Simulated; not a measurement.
# C₃H₆N₂O with the probe F-: a probe moved round a molecule, part 2 of 2

How does the energy of C₃H₆N₂O (SMILES NC1(CO)C=N1) with the probe F- change over two coordinates at once? A grid of runs gives the map.

RHF/def2-SVPD. Earlier steps stand in the parts before.

## 7. Point (−1.92 Å, 1.28 Å)

Input file input.yaml:

```yaml
crystal:
  periodic: [false, false, false]
  atoms:
    - { symbol: "N", position_ang: [0.129295, -1.583889, 0.098908] }
    - { symbol: C, position_ang: [0.259727, -0.191416, -0.15512] }
    - { symbol: C, position_ang: [-1.039522, 0.444064, -0.599103] }
    - { symbol: O, position_ang: [-2.038171, 0.304032, 0.370592] }
    - { symbol: C, position_ang: [1.537907, 0.397049, -0.432909] }
    - { symbol: "N", position_ang: [1.150763, 0.63016, 0.717633] }
    - { symbol: H, position_ang: [-0.701821, -1.79159, 0.618273] }
    - { symbol: H, position_ang: [0.924271, -1.972184, 0.565477] }
    - { symbol: H, position_ang: [-1.404725, -0.055345, -1.494134] }
    - { symbol: H, position_ang: [-0.868636, 1.495091, -0.834583] }
    - { symbol: H, position_ang: [-1.810805, 0.791866, 1.145794] }
    - { symbol: H, position_ang: [2.41275, 0.56702, -1.046213] }
    - { symbol: F, position_ang: [-1.92, 1.28, 4.25] }
total_charge: -1
basis:
  gaussian: { orbitals: def2-SVPD }
hamiltonian:
  xc: hf
output:
  forces: true
```

Run with:

```sh
$ dft run input.yaml --threads 1 --pin off --max-ram 2560MiB --backend cpu --events-out ev --progress --plain --runs-dir out
```

The program printed:

```text
Warning: RAYON_NUM_THREADS=1 ignored (pool sized by the plan → 1); use --threads N
Engine: dft, aarch64-unknown-linux-gnu
Functional definition: HF
  exchange = exact_x
  correlation = 0
1911 factors; integrals over basis functions are off by at most 9.6e-4 eV
mean field evaluation 1: about -10876.7309 eV, gradient 4.7e1 eV
mean field evaluation 2: about -10876.8399 eV, gradient 4.7e1 eV
mean field evaluation 4: about -10882.0306 eV, gradient 4.9e0 eV
mean field evaluation 8: about -10882.1128 eV, gradient 4.2e-1 eV
mean field -10882.11383258 eV, -399.9103071856 hartree, gradient 3.0e-5 eV, S^2 0.000000; 0 other end points of the search recorded, 0 dependent functions left out
the calculation of the forces begins
reference -10882.11383258 eV, -399.9103071856 hartree; 28, 28 occupied and 166, 166 virtual orbitals, 1911 factors
Total energy: -10882.11383258 eV, -399.9103071856 hartree
Atom 0 at     0.129295    -1.583889     0.098908 Å, force     0.031520    -0.139726    -0.153667 eV/Å
Atom 1 at     0.259727    -0.191416    -0.155120 Å, force     0.009071     0.085689     0.052466 eV/Å
Atom 2 at    -1.039522     0.444064    -0.599103 Å, force    -0.354337    -0.018326     0.428859 eV/Å
Atom 3 at    -2.038171     0.304032     0.370592 Å, force     0.260932    -0.063635    -0.649220 eV/Å
Atom 4 at     1.537907     0.397049    -0.432909 Å, force    -0.024722    -0.041702    -0.030337 eV/Å
Atom 5 at     1.150763     0.630160     0.717633 Å, force     0.113775    -0.058803    -0.133462 eV/Å
Atom 6 at    -0.701821    -1.791590     0.618273 Å, force    -0.006645     0.095440     0.095381 eV/Å
Atom 7 at     0.924271    -1.972184     0.565477 Å, force    -0.033757     0.069209     0.070788 eV/Å
Atom 8 at    -1.404725    -0.055345    -1.494134 Å, force     0.024960    -0.033598    -0.081731 eV/Å
Atom 9 at    -0.868636     1.495091    -0.834583 Å, force     0.051409     0.038547    -0.013429 eV/Å
Atom 10 at    -1.810805     0.791866     1.145794 Å, force    -0.094763     0.057977     0.616782 eV/Å
Atom 11 at     2.412750     0.567020    -1.046213 Å, force     0.034891     0.024328     0.007952 eV/Å
Atom 12 at    -1.920000     1.280000     4.250000 Å, force    -0.012335    -0.015400    -0.210382 eV/Å
Dipole moment:     1.725225    -0.959552    -3.460958 e Å
```

Wall time 10 s (1 thread of Arm Neoverse V2, shared host); peak memory 0.54 GiB.

On the map this point reads −17.7 kJ/mol.

## 8. All points together

143 points were computed. Energies in kJ/mol, from molecule and probe far apart, each relaxed in its own basis (no counterpoise correction):

```
y of the probe's F atom (Å) ↓, x of the probe's F atom (Å) →  −3.84  −3.20  −2.56  −1.92  −1.28  −0.64   0.00   0.64   1.28  1.92  2.56  3.20  3.84
                                                        3.20   −4.2   −6.4   −8.0   −7.9   −5.8   −1.9    2.9    7.4   10.5  11.8  11.5  10.0   8.1
                                                        2.56   −5.5   −8.9  −11.4  −11.7   −9.0   −3.6    3.1    9.2   13.4  14.9  14.1  12.0   9.4
                                                        1.92   −6.5  −11.0  −14.6  −15.5  −12.3   −5.5    3.1   10.9   16.0  17.5  16.3  13.5  10.3
                                                        1.28   −6.6  −11.8  −16.2  −17.7  −14.4   −6.8    2.8   11.6   17.1  18.6  17.0  13.8  10.3
                                                        0.64   −5.6  −10.7  −15.4  −17.2  −14.5   −7.4    1.8   10.3   15.6  17.0  15.5  12.5   9.2
                                                        0.00   −3.7   −8.2  −12.5  −14.5  −12.9   −7.5   −0.2    6.7   11.2  12.7  11.7   9.5   6.9
                                                       −0.64   −1.7   −5.5   −9.2  −11.4  −11.1   −8.0   −3.1    1.7    5.2   6.7   6.6   5.5   3.9
                                                       −1.28   −0.3   −3.4   −6.7   −9.3  −10.2   −9.0   −6.4   −3.4   −1.0   0.6   1.2   1.2   0.8
                                                       −1.92    0.5   −2.3   −5.4   −8.2   −9.9  −10.1   −9.1   −7.5   −5.9  −4.5  −3.2  −2.4  −2.0
                                                       −2.56    0.8   −1.7   −4.5   −7.4   −9.5  −10.6  −10.6  −10.0   −9.0  −7.7  −6.2  −5.0  −4.0
                                                       −3.20    0.9   −1.3   −3.8   −6.4   −8.6  −10.0  −10.6  −10.6  −10.0  −8.9  −7.6  −6.3  −5.2
```

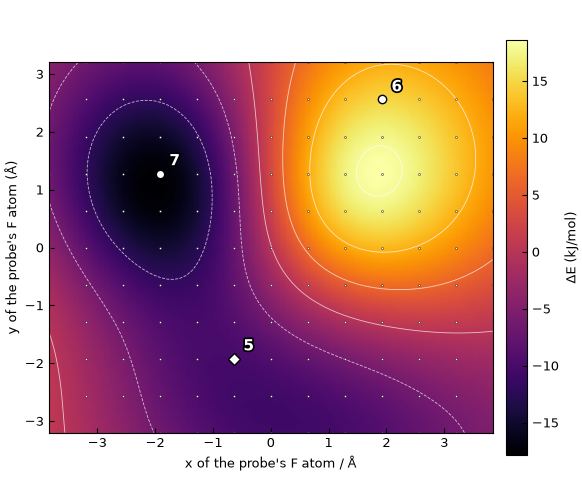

The map; numbers mark the steps of this session that print a point's run. The picture shows a smooth colour map, dots at the grid points.

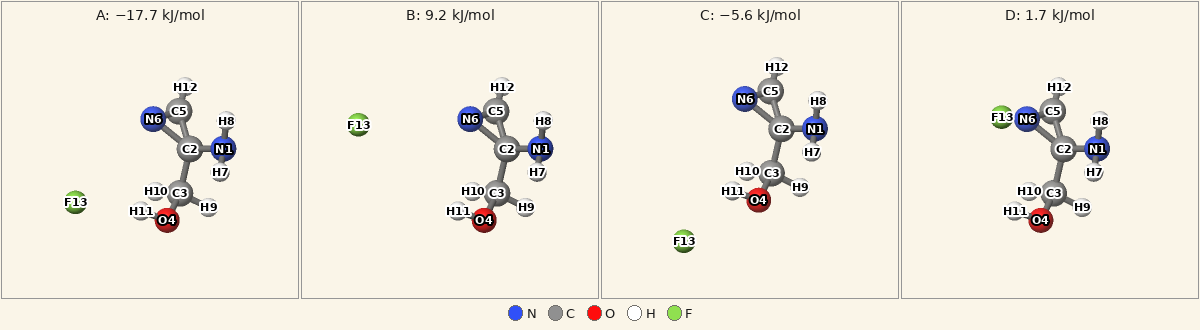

Structures on the grid, at one scale: A at (−1.92 Å, 1.28 Å); B at (0.64 Å, 2.56 Å); C at (−3.84 Å, 0.64 Å); D at (0.64 Å, −0.64 Å).

The largest force on an atom (eV/Å) at each point:

| y of the probe's F atom (Å) ↓, x of the probe's F atom (Å) → | −3.84 | −3.20 | −2.56 | −1.92 | −1.28 | −0.64 | 0.00 | 0.64 | 1.28 | 1.92 | 2.56 | 3.20 | 3.84 |
| --- | --- | --- | --- | --- | --- | --- | --- | --- | --- | --- | --- | --- | --- |
| 3.20 | 0.47 | 0.48 | 0.47 | 0.44 | 0.38 | 0.31 | 0.31 | 0.33 | 0.34 | 0.35 | 0.34 | 0.33 | 0.31 |
| 2.56 | 0.55 | 0.57 | 0.56 | 0.53 | 0.46 | 0.37 | 0.33 | 0.35 | 0.37 | 0.37 | 0.37 | 0.36 | 0.33 |
| 1.92 | 0.62 | 0.65 | 0.66 | 0.62 | 0.54 | 0.44 | 0.35 | 0.36 | 0.38 | 0.39 | 0.39 | 0.37 | 0.35 |
| 1.28 | 0.67 | 0.72 | 0.74 | 0.70 | 0.62 | 0.50 | 0.39 | 0.37 | 0.40 | 0.41 | 0.40 | 0.39 | 0.36 |
| 0.64 | 0.70 | 0.76 | 0.78 | 0.75 | 0.66 | 0.54 | 0.42 | 0.38 | 0.41 | 0.42 | 0.41 | 0.39 | 0.36 |
| 0.00 | 0.69 | 0.75 | 0.77 | 0.75 | 0.66 | 0.55 | 0.43 | 0.38 | 0.41 | 0.42 | 0.41 | 0.39 | 0.35 |
| −0.64 | 0.65 | 0.70 | 0.72 | 0.70 | 0.63 | 0.53 | 0.42 | 0.41 | 0.39 | 0.40 | 0.39 | 0.36 | 0.33 |
| −1.28 | 0.59 | 0.63 | 0.64 | 0.62 | 0.56 | 0.48 | 0.44 | 0.43 | 0.40 | 0.35 | 0.35 | 0.33 | 0.30 |
| −1.92 | 0.52 | 0.54 | 0.55 | 0.53 | 0.48 | 0.44 | 0.46 | 0.45 | 0.41 | 0.35 | 0.30 | 0.29 | 0.27 |
| −2.56 | 0.44 | 0.46 | 0.46 | 0.44 | 0.41 | 0.44 | 0.46 | 0.45 | 0.40 | 0.35 | 0.29 | 0.25 | 0.23 |
| −3.20 | 0.37 | 0.38 | 0.38 | 0.36 | 0.40 | 0.43 | 0.44 | 0.43 | 0.39 | 0.34 | 0.28 | 0.23 | 0.19 |

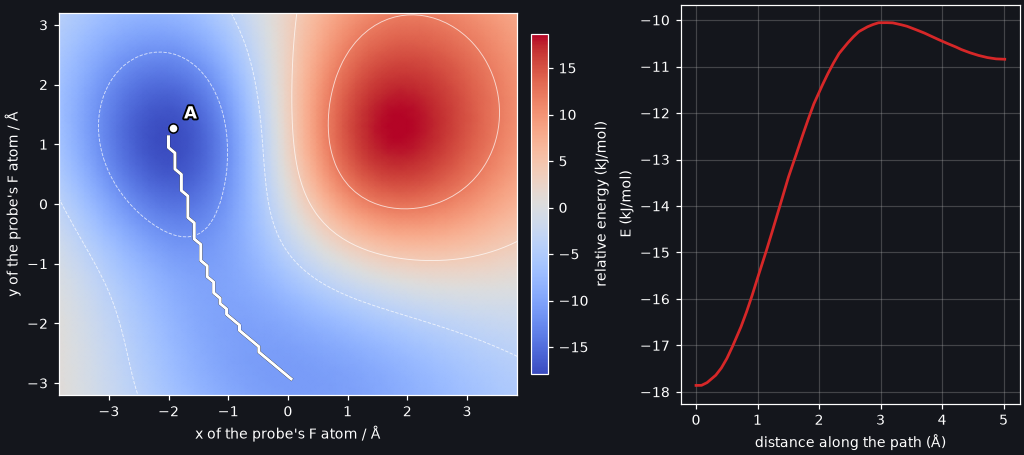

The easiest path on the interpolated surface, from A. In the figure: a smooth colour map, a line along the lowest path, the energy along the path at the right. Between grid points the surface is interpolated.

## 9. Outcome

What follows sums up all 2 parts.

```
                       quantity                                                                             value
                   lowest point                           (−1.92 Å, 1.28 Å) [nearest 1 H at 3.14 Å], −17.7 kJ/mol
         highest computed point                                    (1.92 Å, 1.28 Å), 36.3 kJ/mol above the lowest
largest force on an atom (eV/Å)  0.19 at (3.84 Å, −3.20 Å) to 0.78 at (−2.56 Å, 0.64 Å); 0.70 at the lowest point
        time for the whole task                                                   30 min on 1 thread, shared host
```

The lowest computed point is at (−1.92 Å, 1.28 Å) [nearest 1 H at 3.14 Å], −17.7 kJ/mol from molecule and probe far apart, each relaxed in its own basis (no counterpoise correction). The grid is coarse, so the lowest point of the scanned range may lie between grid points; coordinates that were held can hide deeper minima. There is a further well near (0.00 Å, −3.20 Å) [nearest 2 H at 3.98 Å] (7.0 kJ/mol above the lowest at that grid point). The highest computed point, (1.92 Å, 1.28 Å) [nearest 1 N at 3.67 Å], lies 36.3 kJ/mol above the lowest. On the interpolated surface the easiest way out of the lowest well to the well at (0.00 Å, −3.20 Å) [nearest 2 H at 3.98 Å] passes a barrier of about 7.8 kJ/mol. Near the minimum the curvatures are about 0.07 and 0.13 eV/Å² along the soft and the stiff direction. No counterpoise correction was made, so wells between separate parts tend to come out somewhat too deep.
